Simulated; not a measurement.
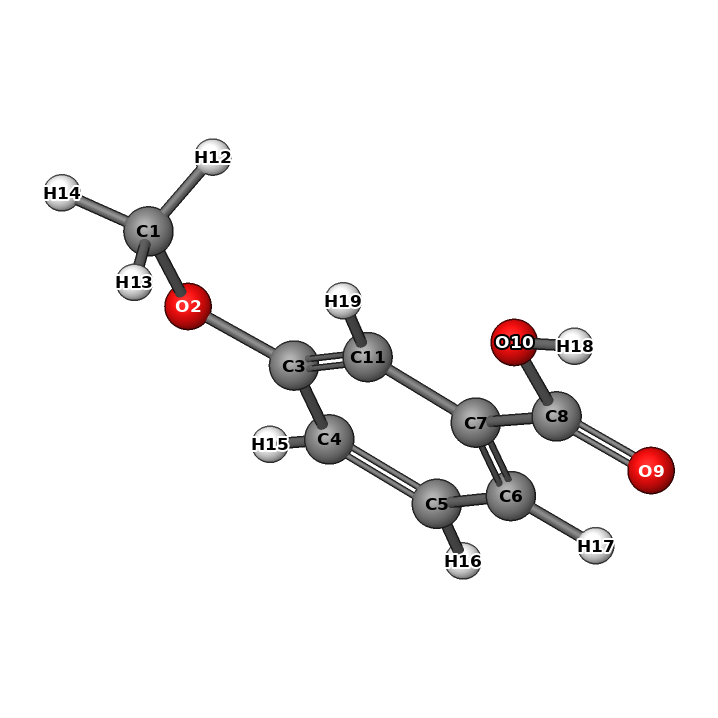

The questions are on Mulliken charges. The geometry was computed by an optimisation with PBE-D4/def2-SVP. No frequency run is at hand to confirm it as a minimum. Properties computed with RKS PBE-D4/def2-SVP.

Give the Mulliken charges atom by atom.

```csv
atom,value (e)
C1,0.11
O2,−0.27
C3,0.19
C4,0.00
C5,0.00
C6,0.01
C7,−0.06
C8,0.13
O9,−0.19
O10,−0.15
C11,−0.08
H12,0.04
H13,0.04
H14,0.05
H15,0.00
H16,0.00
H17,0.00
H18,0.17
H19,−0.01
```

Mulliken values depend strongly on the basis set and can even reverse the polarity of a bond.

Timing: the run behind this (19 atoms in its input) took 6 s on one NVIDIA H100 GPU, with 4 threads of AMD EPYC 7R13. The host and GPU were shared, so the time is rough. The program was a development build.
